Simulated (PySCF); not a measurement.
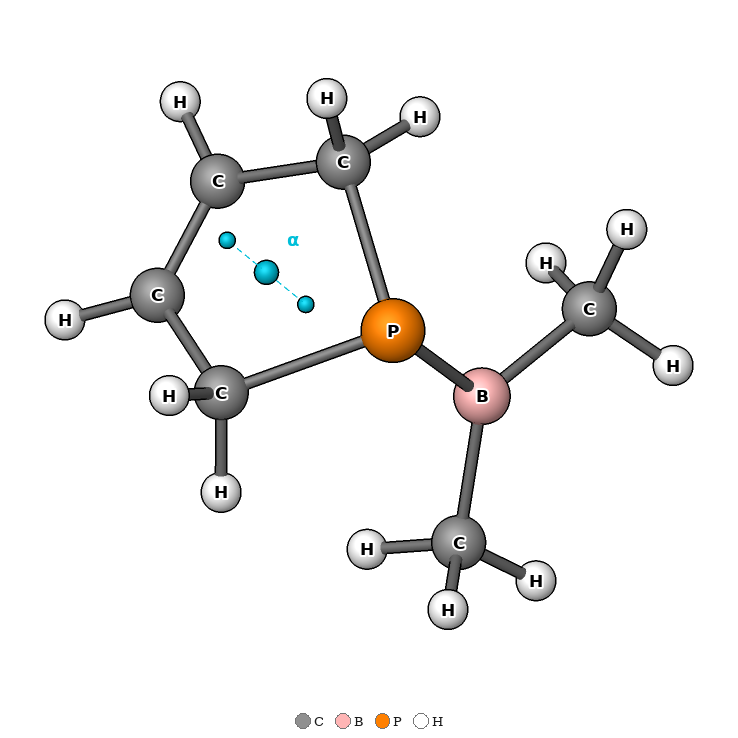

The small points mark where nucleus-independent chemical shifts (NICS) were computed: at the centre of each lettered ring and 1 Å above and below it. The computed structure is the end point of a GFN2-xTB optimisation. No frequency run is at hand to confirm it as a minimum. Level of theory: GIAO PBE0/pcSseg-1 NMR shielding, non-relativistic, gas phase (PySCF 2.14.0).

Give NICS(0), NICS(1) and the out-of-plane component NICS(1)zz for each ring (means of the two sides).

```tsv
ring	members	NICS(0)	NICS(1)	NICS(1)zz
α	C4P	−4.7	−4.2	−4.1
```

Values in ppm.

> What do the values say about the ring currents?

Ring α: weak, as in a non-aromatic ring. NICS is one index among several.

The geometry is semi-empirical. Around B, P such bond lengths and angles can be off by a tenth of an ångström or more and by several degrees, and values that hang on the shape move with them.

Run time: the PBE0/pcSseg-1 NMR shielding run behind this (20 atoms in its input) took 34 s on one thread of Arm Neoverse V1, with a peak memory of 0.84 GiB. The host was shared, so the time is rough.
